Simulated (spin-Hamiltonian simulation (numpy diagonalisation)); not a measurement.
# Which parameter changed? EPR of trapped hydrogen

Both are simulated powder spectra of a trapped hydrogen atom at 9.5 GHz, from spin Hamiltonians that differ in one respect. Spectrum 1 has spin S = 1/2; g = 2.0025; A(¹H) = 1331 MHz.

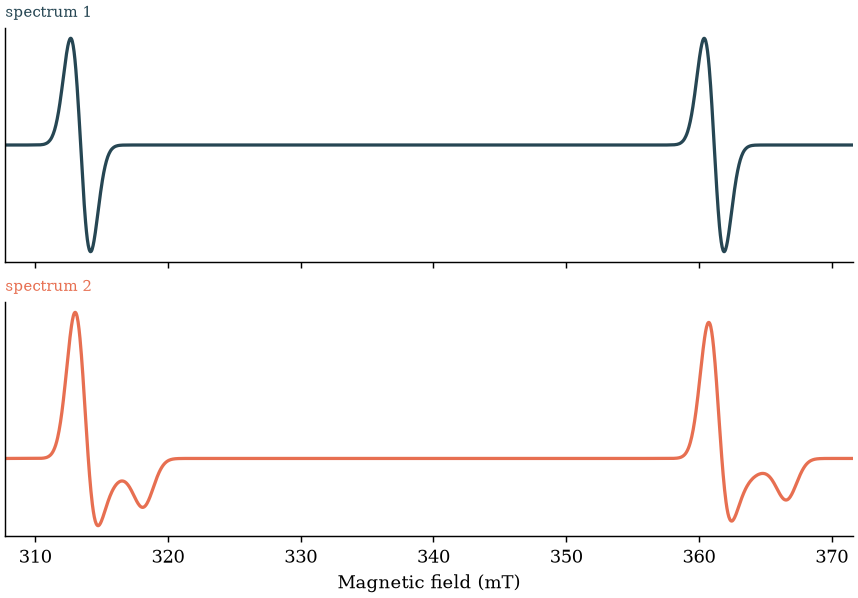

**What was changed for spectrum 2?**

g along z went from 2.0025 to 1.9725. The spectrum alone wouldn't tell which axis was changed, because in spectrum 1 x and y have the same parameters as z. For crystallites with that axis along the field, this moves the resonance from 339.0 to 344.1 mT (hyperfine splitting left out). Signals of the other axes stay where they were.
